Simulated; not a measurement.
Ag$_{3}$HgAu: single-point calculation

Ag$_{3}$HgAu (Pm-3m, 5 atoms in the cell), computed with DFT PBE, scalar-relativistic, plane waves, PAW, no spin polarisation.

The structure was made by swapping elements on the sites of another compound; it need not be a known phase. It belongs to a series of runs on one base structure; here: cubic perovskite type (Pm-3m, No. 221); cell x1. Figures and captions count atoms from 1; the log counts them from 0 in places.

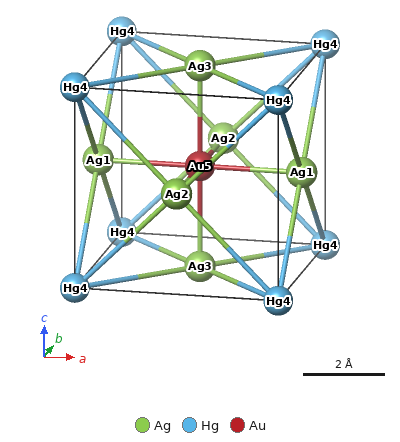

The structure as given in the input (ball-and-stick view of the cell of the calculation, seen slightly off an axis; atoms are numbered from 1 in the order of the input). An atom can appear more than once, as a periodic image.

**Input**
```yaml
crystal:
  lattice:
    - [5.2083744274, 0.0, 0.0]
    - [0.0, 5.2083744274, 0.0]
    - [0.0, 0.0, 5.2083744274]
  atoms:
    - { symbol: Ag, position: [0.0, 0.5, 0.5] }
    - { symbol: Ag, position: [0.5, 0.0, 0.5] }
    - { symbol: Ag, position: [0.5, 0.5, 0.0] }
    - { symbol: Hg, position: [0.0, 0.0, 0.0] }
    - { symbol: Au, position: [0.5, 0.5, 0.5] }
basis:
  ecutwfc: 420
kpoints:
  mp_grid: { grid: [6, 6, 6] }
hamiltonian:
  xc: pbe
scf:
  occupations: { method: gaussian, width: 0.1 }
output:
  forces: true
  stress: true
  eigenvalues: true
```

Launched with:
```bash
dft run input.yaml --threads 1 --pin off --max-ram 2560MiB --backend cpu --events-out ev --progress --plain --runs-dir out
```

**The program's output**
```
Engine: dft, aarch64-unknown-linux-gnu
Pseudopotentials: kind: paw
Pseudopotential: Ag, paw, valence charge 19, recommended cutoff 420 eV (normal), Ag.paw
Pseudopotential: Hg, paw, valence charge 20, recommended cutoff 420 eV (normal), Hg.paw
Pseudopotential: Au, paw, valence charge 19, recommended cutoff 420 eV (normal), Au.paw
Functional definition: PBE
  parameter kappa = 0.804
  parameter beta = 0.06672455060314922
  exchange = pbe_x(kappa = kappa, mu = beta*pi^2/3)
  correlation = pbe_c(beta = beta)
Crystal: 5 atoms, lattice volume = 141.288 Å³
Basis set: ecut = 420 eV, 2777 PW (Γ), exchange–correlation on 72×72×72 points (8 copies of the dense FFT grid, shifted against one another)
Bands: 58, of which v1, the nominal top of the filled ones, is band 48 counted from 1 (47 counted from 0)
Symmetry: 48 space group operations
Space group: Pm-3m (ITA 221), of the structure as read, at distance tolerance 5.2e-5 Å
k-points: 20 of 216
Non-local potential: Ag, projectors of the file, l = 0: 3, l = 1: 2, l = 2: 2, l = 3: 1
Non-local potential: Hg, projectors of the file, l = 0: 3, l = 1: 2, l = 2: 2, l = 3: 1
Non-local potential: Au, projectors of the file, l = 0: 3, l = 1: 2, l = 2: 2, l = 3: 1
PAW form: soft (Blöchl's): semilocal exchange-correlation on the pseudo side does not see the compensation charge
PAW one-centre angular grid: Ag, 590 points (default); XC on 64 Gauss nodes
PAW one-centre angular grid: Hg, 590 points (default); XC on 64 Gauss nodes
PAW one-centre angular grid: Au, 590 points (default); XC on 64 Gauss nodes
Initial density: superposition of atomic densities (neutral atoms: chi_scale 0, normalization atom), corrected by the library's trained network
Initial wavefunctions: pseudopotential atomic-orbital guess
Functional: x = pbe(κ = 0.804, μ = 0.2195149727645171), c = pbe(β = 0.06672455060314922)
SCF iter   1: F=—  HF=-49731.759368 eV  |F-HF|=—  |Δ(HF+E_count)|=         —  Δρ=2.79e-3  dr2=1.94e-2  ethr=1.77e-3  ⟨swp⟩=5.8  Hψ=4000  notcnv=0  defer=15
preconditioner: auto → LDOS  [metal: Δε(μ)=0.042 eV  Ē_g=8.795 eV  σ=0.100 eV  W_gap=0.23  n_scr=32 (ndim 8)  ℏωp=23.4 eV  f_vac=0.071  D(μ)=3.17/eV (n_scr^D=18)  β→1.0]
SCF iter   2: F=—  HF=-49731.758568 eV  |F-HF|=—  |Δ(HF+E_count)|=   8.00e-4  Δρ=1.33e-3  dr2=2.12e-3  ethr=2.02e-5  ⟨swp⟩=2.0  Hψ=1865  notcnv=0  defer=21
SCF iter   3: F=—  HF=-49731.758817 eV  |F-HF|=—  |Δ(HF+E_count)|=   2.49e-4  Δρ=1.04e-3  dr2=1.74e-3  ethr=2.21e-6  ⟨swp⟩=2.0  Hψ=2046  notcnv=0  defer=21
SCF iter   4: F=—  HF=-49731.758334 eV  |F-HF|=—  |Δ(HF+E_count)|=   4.83e-4  Δρ=2.18e-4  dr2=7.57e-5  ethr=1.81e-6  ⟨swp⟩=2.0  Hψ=1962  notcnv=0  defer=21
SCF iter   5: F=—  HF=-49731.758321 eV  |F-HF|=—  |Δ(HF+E_count)|=   1.33e-5  Δρ=1.01e-4  dr2=1.49e-5  ethr=7.88e-8  ⟨swp⟩=2.4  Hψ=1775  notcnv=0  defer=21
SCF iter   6: F=—  HF=-49731.758317 eV  |F-HF|=—  |Δ(HF+E_count)|=   3.56e-6  Δρ=3.06e-5  dr2=1.85e-6  ethr=1.56e-8  ⟨swp⟩=2.1  Hψ=1799  notcnv=0  defer=21
SCF iter   7: F=—  HF=-49731.758317 eV  |F-HF|=—  |Δ(HF+E_count)|=   1.97e-7  Δρ=7.63e-6  dr2=1.85e-7  ethr=1.93e-9  ⟨swp⟩=2.3  Hψ=1689  notcnv=0  defer=21
SCF iter   8: F=-49731.758317 eV  HF=-49731.758317 eV  |F-HF|=1.79e-8  |Δ(HF+E_count)|=   8.64e-9  Δρ=4.52e-6  dr2=3.13e-8  ethr=1.04e-10  ⟨swp⟩=10.2  Hψ=4828  notcnv=0
SCF 1 converged in 8 iterations: F = -49731.758317 eV  dr2 = 3.13e-8
  greatest PAW one-centre occupation: 1.000 electrons in one spin orbital (limit 2), on the Ag atom at site 1 (counted from 0), in its partial waves of l = 0
SCF converged after 8 iterations
Free energy (F): -49731.758317 eV
Harris-Foulkes:  -49731.758317 eV  (|F-HF|=1.79e-8)
Internal energy: -49731.742242 eV  (E = F + TS)
E sigma→0 (E₀):  -49731.750279 eV
Entropy (-TS):   -0.016075 eV (-3.215 meV/atom)
Fermi energy:    9.410172 eV
--- Per-component energies (eV) ---
  E_band       = -1997.525230
  E_kinetic    = 2791.334861
  E_local      = -15324.710102  (includes V_loc(G=0)·N_el)
  E_nonlocal   = 390.618040
  E_hartree    = 6714.147371
  E_xc         = -997.642880
  E_vxc        = -1234.314729  (∫ρ·V_xc dr)
  E_paw        = -31363.150548  (= ΣΔE_a)
  E_vpaw       = -2048.756805  (= ΣTr[D̂ρ^β])
  E_aug_tail   = 0.003302  (compensation charges beyond the density's cutoff)
  E_ewald      = -11942.342284
  E_smearing   = -0.016075  (= −TS)
  E_closure    = 0.000000  (closes the sum)
  Σ components = -49731.758317   (vs F -49731.758317, Δ=0.00e0)
--- Forces (eV/Å), atoms counted from 1 ---
  atom   1  Ag     0.00000000     0.00000000    -0.00000000
  atom   2  Ag     0.00000000    -0.00000000    -0.00000000
  atom   3  Ag     0.00000000     0.00000000    -0.00000000
  atom   4  Hg     0.00000000    -0.00000000    -0.00000000
  atom   5  Au     0.00000000     0.00000000     0.00000000
  max |Σ_I F_I| component: 3.75e-28 eV/Å
--- Stress (GPa, compression-positive) ---
       -0.031224       0.000000       0.000000
        0.000000      -0.031224       0.000000
        0.000000       0.000000      -0.031224
  P = ⅓ Tr σ = -0.0312 GPa (-0.312 kbar)
--- Band table (eV; the first three rows and the last of 20) ---
  k-point 0: bands = ["-104.5441", "-95.8107", "-81.6796", "-81.6793", "-81.6793", "-52.9929", "-52.9929", "-52.9929", "-47.2789", "-47.2789", "-47.2789", "-45.2622", "-45.2622", "-45.2622", "-45.1328", "-45.1328", "-45.1328", "-45.1325", "-45.1325", "-45.1325", "2.8876", "3.4919", "3.4919", "3.5508", "3.5508", "3.5508", "3.5576", "3.5576", "4.2322", "4.2322", "4.2322", "4.8313", "5.8696", "5.8696", "6.1622", "6.1622", "6.1622", "6.2862", "6.2862", "6.2862", "6.3854", "7.3176", "7.3176", "7.3176", "7.7053", "7.7053", "9.0512", "10.3185", "10.3185", "10.3185", "13.0723", "13.0723", "14.8842", "14.8842", "14.8842", "16.3321", "16.3321", "16.3321"]
  k-point 1: bands = ["-104.5441", "-95.8107", "-81.6796", "-81.6793", "-81.6793", "-52.9929", "-52.9929", "-52.9929", "-47.2789", "-47.2789", "-47.2761", "-45.2657", "-45.2622", "-45.2622", "-45.1328", "-45.1328", "-45.1328", "-45.1326", "-45.1326", "-45.1325", "3.0039", "3.4976", "3.5587", "3.5596", "3.5613", "3.5632", "3.5632", "3.6737", "4.2266", "4.3050", "4.3050", "4.9261", "5.8618", "5.9007", "6.1297", "6.1297", "6.1565", "6.2014", "6.2014", "6.2862", "6.3582", "7.2094", "7.2094", "7.3162", "7.4940", "7.6948", "8.2857", "10.2506", "10.6083", "10.6083", "13.1389", "13.9458", "14.1568", "14.6249", "14.6249", "15.7847", "16.2963", "16.2963"]
  k-point 2: bands = ["-104.5441", "-95.8107", "-81.6795", "-81.6794", "-81.6793", "-52.9929", "-52.9929", "-52.9929", "-47.2789", "-47.2789", "-47.2704", "-45.2726", "-45.2622", "-45.2622", "-45.1328", "-45.1328", "-45.1328", "-45.1326", "-45.1326", "-45.1325", "3.1660", "3.5084", "3.5695", "3.5776", "3.5861", "3.5861", "3.5923", "4.2149", "4.3003", "4.4888", "4.4888", "5.2023", "5.8304", "5.9377", "5.9377", "5.9821", "6.1008", "6.1008", "6.1452", "6.2849", "6.2863", "6.7836", "7.0484", "7.0484", "7.0765", "7.3135", "7.6736", "10.1323", "11.3123", "11.3123", "13.2489", "13.3271", "13.7678", "13.7678", "14.9516", "16.0036", "16.7738", "16.7738"]
  k-point 19: bands = ["-104.5441", "-95.8107", "-81.6794", "-81.6794", "-81.6794", "-52.9929", "-52.9929", "-52.9929", "-47.2674", "-47.2674", "-47.2674", "-45.2799", "-45.2743", "-45.2743", "-45.1347", "-45.1347", "-45.1347", "-45.1309", "-45.1309", "-45.1309", "3.5351", "3.5351", "3.5351", "3.6369", "3.6369", "5.1749", "5.1749", "5.1749", "5.1948", "5.2855", "5.2855", "5.4369", "5.4369", "5.4369", "5.7982", "5.7982", "5.7982", "5.8573", "5.8573", "5.8573", "6.0068", "6.2241", "6.2241", "6.3117", "6.3117", "6.3117", "7.8535", "9.5298", "9.5298", "9.5298", "10.4855", "10.4855", "10.4855", "19.8767", "19.8767", "19.8767", "20.2550", "20.2550"]
```

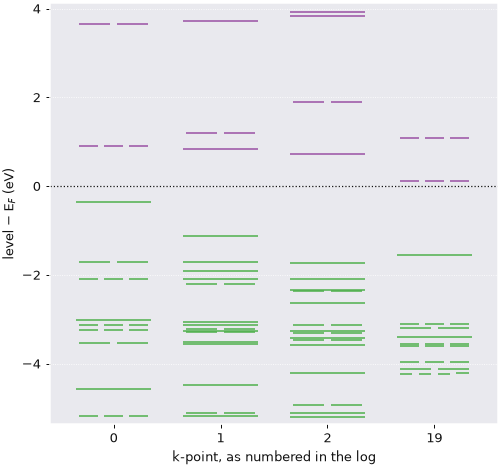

Kohn–Sham levels near the Fermi level (dotted) at the few k-points that the log prints; levels within 0.02 eV of each other stand side by side. The system is metallic on the full mesh.

**Summary**

```tsv
quantity	value
outcome	converged
space group (tolerance 0.01 Å)	Pm-3m (221)
electrons treated	96
free energy	−49731.7583 eV
Fermi energy	9.410 eV
gap on the k-point mesh	none (metallic)
pressure	−0.03 GPa
largest force (length of the vector)	under 0.001 eV/Å
hardware	1 thread of Arm Neoverse V2, 24 GiB of memory available, shared host
wall time	7.9 s
peak memory	0.45 GiB
```

**Notes**

Spin–orbit coupling is left out, which matters for Au and Hg.
